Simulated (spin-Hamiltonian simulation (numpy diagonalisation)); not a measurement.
# χT and magnetisation of a spin-3/2 vacancy

Computed from a spin Hamiltonian for a spin-3/2 vacancy in a powder, as isolated centres without exchange between them. Spin S = 3/2; g = 2.0030; D = −3.66 MHz. χ is taken as moment over field at 1 T.

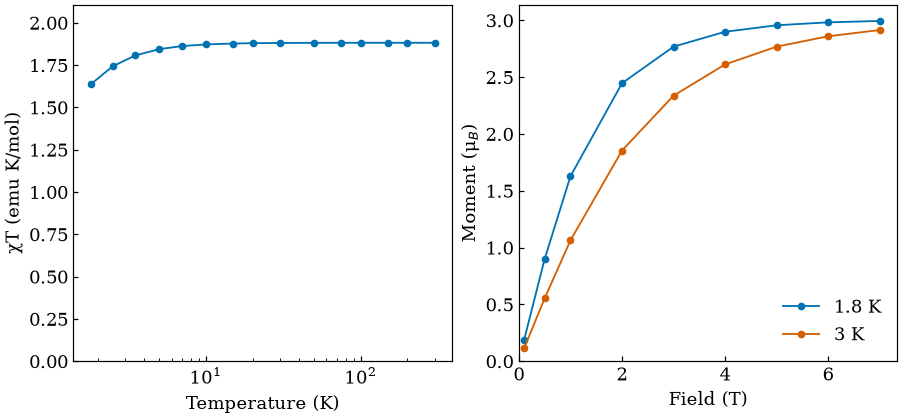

At 300 K χT is 1.881 emu K/mol, an effective moment of 3.88 μ_B. Free spins with S = 3/2 and these g values give the same: N_A μ_B² g² S(S + 1)/3k_B = 1.881. On cooling to 1.8 K it falls by 13 %. The field of 1 T used here begins to saturate the spins at such temperatures, which accounts for it. At 1.8 K and 7 T the moment is 2.99 μ_B, close to the saturation value g S = 3.00 μ_B.
